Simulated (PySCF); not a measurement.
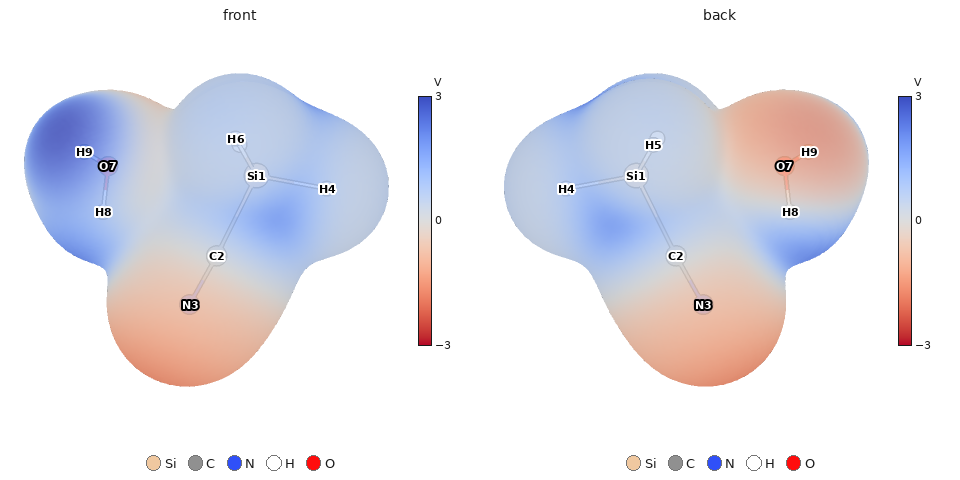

The picture shows: CH$_{3}$NSi···H$_{2}$O (SMILES N#C[SiH3].O). The electrostatic potential painted on the density surface at 0.002 e/bohr³, seen from the front and from behind; the colour scale runs from red (negative) to blue (positive).

Geometry: PBE0-D3(BJ)/def2-SVPD.

All numbers below come from wB97M-D3(BJ)/def2-TZVPD, SCF density, gas phase (PySCF).

The calculation's input:

```
{"job": {"kind": "inter", "xc": "wB97M-D3(BJ)", "basis": "def2-TZVPD", "pairs": false}, "charge": 0, "multiplicity": 1, "parts": [{"atoms": "0-5", "charge": 0, "multiplicity": 1}, {"atoms": "6-8", "charge": 0, "multiplicity": 1}]}
Si     0.432205    -0.204994     0.395573
C     -0.905460     0.391462    -0.761036
N     -1.723568     0.720078    -1.513578
H      0.375208     0.697017     1.579207
H      0.114839    -1.601128     0.779731
H      1.735175    -0.060313    -0.298876
O      0.272781    -1.878753    -2.202263
H     -0.497425    -1.398378    -2.524839
H      0.938266    -1.773940    -2.887387
```

Command:

```sh
OMP_NUM_THREADS=1 python cluster_run.py task.json out
```

> Where is the surface potential most negative and most positive?

The most negative region (about −1.6 V) lies over N3, the most positive (about +2.6 V) over H9. N3 is a likely acceptor of a hydrogen bond.

Timing: the PySCF run behind this (9 atoms in its input) took 50 s on one thread of Arm Neoverse V1, with a peak memory of 0.64 GiB. The host was shared with other jobs, which can slow a run.
